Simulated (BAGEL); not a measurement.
# doublet SiHSBr+ at 5 levels

Aim: a comparison of 5 runs (UHF/STO-3G, ROHF/6-31G*, UHF/6-31G*, ROHF/def2-SVPD, UHF/def2-SVPD) of doublet SiHSBr+. 

The results are computed with BAGEL 1.2.2.

## 1. The system as given

The species is SiHSBr+ (4 atoms), meant as a doublet with charge +1. SMILES of the parent species: `S[Si]Br`. The shape is that of a PBE0-D4/def2-TZVP optimisation. That shape belongs to the parent species and isn't relaxed for this state.

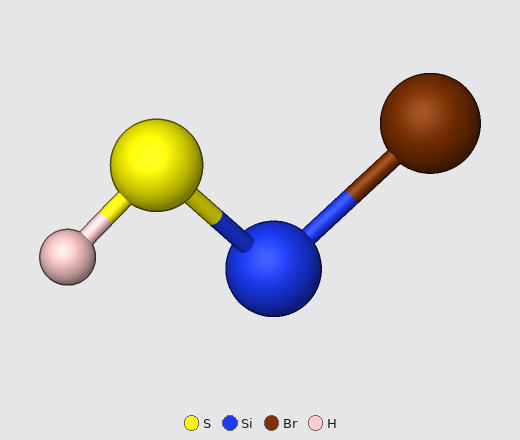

The structure, seen from a chosen angle (sulfur yellow, silicon blue, bromine brown, hydrogen pink).

## 2. The energy at UHF/STO-3G (density fitting with qzvpp-jkfit) (run 1)

Input file job.json:

```json
{ "bagel": [

{
  "title": "molecule",
  "basis": "sto-3g",
  "df_basis": "qzvpp-jkfit",
  "angstrom": true,
  "geometry": [
    { "atom": "S", "xyz": [      -0.100100,       0.958900,      -0.584700 ] },
    { "atom": "Si", "xyz": [      -0.298800,      -0.908900,       0.423800 ] },
    { "atom": "Br", "xyz": [       1.856500,      -1.105400,       1.067300 ] },
    { "atom": "H", "xyz": [      -1.402100,       0.995100,      -0.926700 ] }
  ]
},

{ "title": "uhf", "charge": 1, "nopen": 1 },

{ "title": "print", "file": "orbitals.molden", "orbitals": true }

]}
```

On the command line:

```console
$ BAGEL_NUM_THREADS=1 BAGEL job.json > job.out
```

The log of the run:

```text
* using 1 threads per process

  ===============================================================
  ===============================================================

  *** Geometry ***

  { "atom" : "S", "xyz" : [     -0.189162,      1.812058,     -1.104923 ] },
  { "atom" : "Si", "xyz" : [     -0.564650,     -1.717572,      0.800866 ] },
  { "atom" : "Br", "xyz" : [      3.508277,     -2.088903,      2.016905 ] },
  { "atom" : "H", "xyz" : [     -2.649585,      1.880466,     -1.751209 ] },

  Number of auxiliary basis functions:      540

  Since a DF basis is specified, we compute 2- and 3-index integrals:
    o Being stored without compression. Storage requirement is 0.006 GB

  Number of basis functions:       37
  Number of electrons      :       66

    * METHOD: MOLECULE                             0.22

  *** Open-shell HF ***

  === Nuclear Repulsion ===
   273.9404626208

      * DIIS with orbital gradients will be used.

  === UHF iteration (sto-3g) ===
      0      -3223.71298219          0.02365006           0.10
      1      -3223.80597924          0.01443331           0.10
      2      -3223.83240246          0.00666673           0.10
      3      -3223.84001025          0.00082485           0.10
      4      -3223.84064124          0.00031052           0.10
      5      -3223.84073976          0.00010749           0.10
      6      -3223.84075866          0.00007042           0.10
      7      -3223.84076904          0.00003524           0.10
      8      -3223.84077164          0.00002077           0.10
      9      -3223.84077264          0.00000974           0.10
     10      -3223.84077287          0.00000567           0.10
     11      -3223.84077296          0.00000322           0.10
     12      -3223.84077299          0.00000149           0.10
     13      -3223.84077299          0.00000065           0.10
     14      -3223.84077299          0.00000028           0.10
     15      -3223.84077299          0.00000017           0.10
     16      -3223.84077299          0.00000008           0.10
     17      -3223.84077299          0.00000004           0.10
     18      -3223.84077299          0.00000002           0.10
     19      -3223.84077299          0.00000002           0.10
     20      -3223.84077299          0.00000001           0.10
    * SCF iteration converged.

    * S^2 (UHF) is 0.7787

    * Permanent dipole moment:
           (    2.633255,     0.021282,     0.638212) a.u.

    * METHOD: UHF                                  2.18

    * METHOD: PRINT                                0.00

  ===============================================================
```

It took 2.6 s on 1 thread of Arm Neoverse V2, shared host.

## 3. The energy at ROHF/6-31G(d) (density fitting with qzvpp-jkfit, spherical functions) (run 2)

Input file calc.json:

```json
{ "bagel": [

{
  "title": "molecule",
  "basis": "6-31gs.json",
  "df_basis": "qzvpp-jkfit",
  "angstrom": "true",
  "geometry": [
    { "atom": "S", "xyz": [   -0.100100,    0.958900,   -0.584700 ] },
    { "atom": "Si", "xyz": [   -0.298800,   -0.908900,    0.423800 ] },
    { "atom": "Br", "xyz": [    1.856500,   -1.105400,    1.067300 ] },
    { "atom": "H", "xyz": [   -1.402100,    0.995100,   -0.926700 ] }
  ]
},
{ "title": "rohf", "charge": 1, "nopen": 1 },
{ "title": "print", "file": "orbitals.molden", "orbitals": "true" }

]}
```

The basis set 6-31G* is read from a file made from the Basis Set Exchange's data (not shown).

On the command line:

```console
$ BAGEL_NUM_THREADS=1 BAGEL calc.json > calc.out
```

The log of the run:

```text
* using 1 threads per process

  ===============================================================
  ===============================================================

  *** Geometry ***

  { "atom" : "S", "xyz" : [     -0.189162,      1.812058,     -1.104923 ] },
  { "atom" : "Si", "xyz" : [     -0.564650,     -1.717572,      0.800866 ] },
  { "atom" : "Br", "xyz" : [      3.508277,     -2.088903,      2.016905 ] },
  { "atom" : "H", "xyz" : [     -2.649585,      1.880466,     -1.751209 ] },

  Number of auxiliary basis functions:      540

  Since a DF basis is specified, we compute 2- and 3-index integrals:
    o Being stored without compression. Storage requirement is 0.021 GB

  Number of basis functions:       70
  Number of electrons      :       66

    * METHOD: MOLECULE                             0.31

  *** Open-shell HF ***

  === Nuclear Repulsion ===
   273.9404626208

      * DIIS with orbital gradients will be used.

  === ROHF iteration (6-31gs.json) ===
      0      -3258.70239719          0.02340870           0.20
      1      -3258.78644482          0.01492130           0.20
      2      -3258.81143051          0.00941654           0.20
      3      -3258.82433963          0.00129008           0.20
      4      -3258.82535533          0.00074564           0.20
      5      -3258.82599105          0.00040518           0.20
      6      -3258.82626150          0.00013190           0.20
      7      -3258.82644950          0.00005478           0.20
      8      -3258.82647506          0.00002700           0.20
      9      -3258.82648170          0.00000707           0.20
     10      -3258.82648704          0.00000310           0.20
     11      -3258.82648845          0.00000161           0.20
     12      -3258.82648836          0.00000070           0.20
     13      -3258.82648844          0.00000031           0.20
     14      -3258.82648852          0.00000017           0.20
     15      -3258.82648853          0.00000009           0.20
     16      -3258.82648855          0.00000005           0.20
     17      -3258.82648856          0.00000002           0.20
     18      -3258.82648857          0.00000001           0.20
     19      -3258.82648857          0.00000000           0.20
    * SCF iteration converged.

    * S^2 (ROHF) is 0.7500

    * Permanent dipole moment:
           (    2.507527,     0.185494,     0.514185) a.u.

    * METHOD: ROHF                                 4.32

    * METHOD: PRINT                                0.01

  ===============================================================
```

Wall time 4.8 s (1 thread of Arm Neoverse V2, shared host); peak memory 0.12 GiB.

Runs 3 to 4 aren't shown in full; the table further down has their settings and results.

## 4. The energy at UHF/def2-SVPD (density fitting with qzvpp-jkfit) (run 5)

Input file job.json:

```json
{ "bagel": [

{
  "title": "molecule",
  "basis": "def2-svpd.json",
  "df_basis": "qzvpp-jkfit",
  "angstrom": "true",
  "geometry": [
    { "atom": "S", "xyz": [   -0.100100,    0.958900,   -0.584700 ] },
    { "atom": "Si", "xyz": [   -0.298800,   -0.908900,    0.423800 ] },
    { "atom": "Br", "xyz": [    1.856500,   -1.105400,    1.067300 ] },
    { "atom": "H", "xyz": [   -1.402100,    0.995100,   -0.926700 ] }
  ]
},
{ "title": "uhf", "charge": 1, "nopen": 1 },
{ "title": "print", "file": "orbitals.molden", "orbitals": "true" }

]}
```

The basis set def2-SVPD is read from a file made from the Basis Set Exchange's data (not shown).

On the command line:

```console
$ BAGEL_NUM_THREADS=1 BAGEL job.json > job.out
```

The log of the run:

```text
* using 1 threads per process

  ===============================================================
  ===============================================================

  *** Geometry ***

  { "atom" : "S", "xyz" : [     -0.189162,      1.812058,     -1.104923 ] },
  { "atom" : "Si", "xyz" : [     -0.564650,     -1.717572,      0.800866 ] },
  { "atom" : "Br", "xyz" : [      3.508277,     -2.088903,      2.016905 ] },
  { "atom" : "H", "xyz" : [     -2.649585,      1.880466,     -1.751209 ] },

  Number of auxiliary basis functions:      540

  Since a DF basis is specified, we compute 2- and 3-index integrals:
    o Being stored without compression. Storage requirement is 0.043 GB

  Number of basis functions:      100
  Number of electrons      :       66

    * METHOD: MOLECULE                             0.30

  *** Open-shell HF ***

  === Nuclear Repulsion ===
   273.9404626208

      * DIIS with orbital gradients will be used.

  === UHF iteration (def2-svpd.json) ===
      0      -3258.51323590          0.02367694           0.32
      1      -3258.61372448          0.01649791           0.31
      2      -3258.64912352          0.01014163           0.31
      3      -3258.66755384          0.00106967           0.31
      4      -3258.66868792          0.00043092           0.31
      5      -3258.66887350          0.00017165           0.31
      6      -3258.66891742          0.00007113           0.31
      7      -3258.66892682          0.00004287           0.31
      8      -3258.66893137          0.00002596           0.31
      9      -3258.66893435          0.00001219           0.32
     10      -3258.66893503          0.00000536           0.31
     11      -3258.66893516          0.00000327           0.31
     12      -3258.66893525          0.00000193           0.31
     13      -3258.66893529          0.00000099           0.31
     14      -3258.66893530          0.00000055           0.31
     15      -3258.66893530          0.00000030           0.31
     16      -3258.66893530          0.00000019           0.31
     17      -3258.66893530          0.00000010           0.31
     18      -3258.66893530          0.00000006           0.31
     19      -3258.66893530          0.00000003           0.31
     20      -3258.66893530          0.00000002           0.31
     21      -3258.66893530          0.00000001           0.31
     22      -3258.66893530          0.00000001           0.31
    * SCF iteration converged.

    * S^2 (UHF) is 0.7765

    * Permanent dipole moment:
           (    2.251712,     0.036188,     0.535552) a.u.

    * METHOD: UHF                                  7.52

    * METHOD: PRINT                                0.02

  ===============================================================
```

Run time: 8.1 s. Hardware: 1 thread of Arm Neoverse V2, shared host; peak memory 0.16 GiB.

## 5. Overview of the runs

| run | level | energy (Eh) | ⟨S²⟩ | wall time |
| --- | --- | --- | --- | --- |
| 1 | UHF/STO-3G (density fitting with qzvpp-jkfit) | -3223.840773 | 0.779 | 2.6 s |
| 2 | ROHF/6-31G* (density fitting with qzvpp-jkfit, spherical functions) | -3258.826489 | 0.750 | 4.8 s |
| 3 | UHF/6-31G* (density fitting with qzvpp-jkfit, spherical functions) | -3258.830909 | 0.777 | 5.4 s |
| 4 | ROHF/def2-SVPD (density fitting with qzvpp-jkfit) | -3258.664664 | 0.750 | 6.9 s |
| 5 | UHF/def2-SVPD (density fitting with qzvpp-jkfit) | -3258.668935 | 0.776 | 8.1 s |

## 6. Results

| quantity | value |
| --- | --- |
| run 5: total energy | -3258.66894 Eh |
| run 5: ⟨S²⟩ | 0.776 |

In run 1 the basis is minimal, so the values are rough. All runs together took 28 s, the longest 8.1 s.
